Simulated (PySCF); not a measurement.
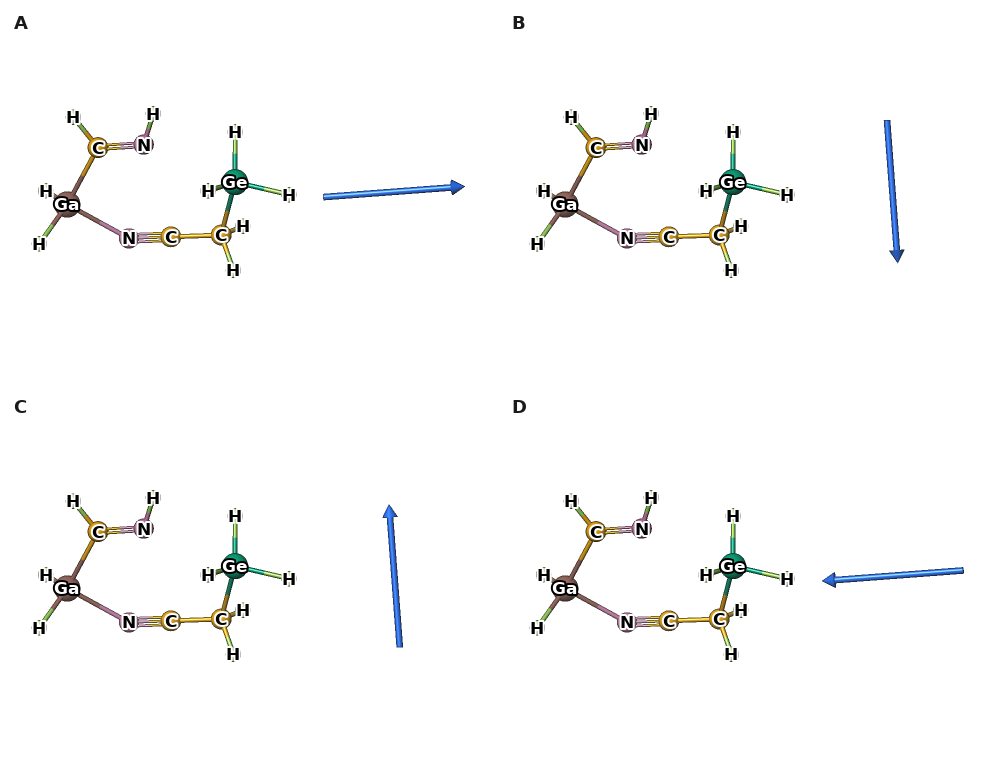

The same molecule four times, each with an arrow. The computed structure is the end point of a GFN2-xTB optimisation. No frequency run is at hand to confirm it as a minimum. Method: CAM-B3LYP/def2-SVPD, gas phase (PySCF 2.14.0).

Which arrow points along the dipole moment, from the negative to the positive end?

A. The dipole moment is 4.46 D.

The geometry is semi-empirical. Around Ga, Ge such bond lengths and angles can be off by a tenth of an ångström or more and by several degrees, and values that hang on the shape move with them.

The TDDFT CAM-B3LYP/def2-SVPD run behind this (16 atoms in its input) took 2.7 min (wall time) on one thread of Arm Neoverse N1, with a peak memory of 1.3 GiB. The host was shared with other jobs, which can slow a run.
